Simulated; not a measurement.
```sh
dft run in.yaml --threads 4 --pin off --events-out ev --progress --plain --max-ram 9574MiB
```

```yaml
crystal:
  periodic: [false, false, false]
  atoms:
    - {symbol: N, position_ang: [-0.233773, 0.029998, -0.776157]}
    - {symbol: H, position_ang: [-0.238993, -0.888277, -1.202820]}
    - {symbol: H, position_ang: [0.381039, 0.612158, -1.331488]}
    - {symbol: H, position_ang: [-1.168214, 0.407852, -0.872822]}
basis:
  gaussian: {orbitals: "def2-TZVPPD.json"}
hamiltonian: {xc: r2scan, dispersion: d4}
```

Describe the molecule in this file.

The molecule is NH₃. This geometry has C3v symmetry. Coordination: 1 N trigonal pyramidal.

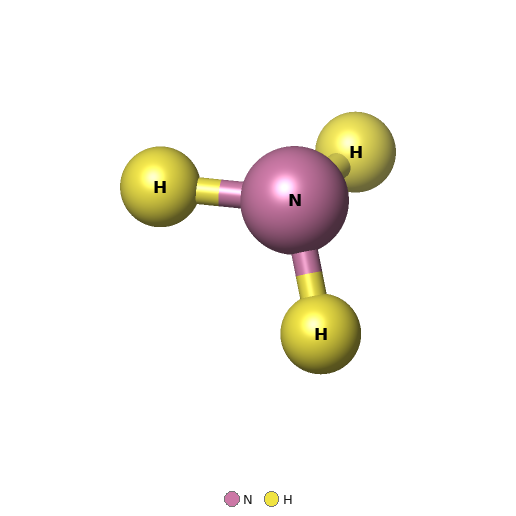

Cost: the r2SCAN-D4/def2-TZVPPD run behind this (4 atoms in its input) took 0.95 s on 4 threads of Arm Neoverse N1. The host was shared, and the program was a development build.
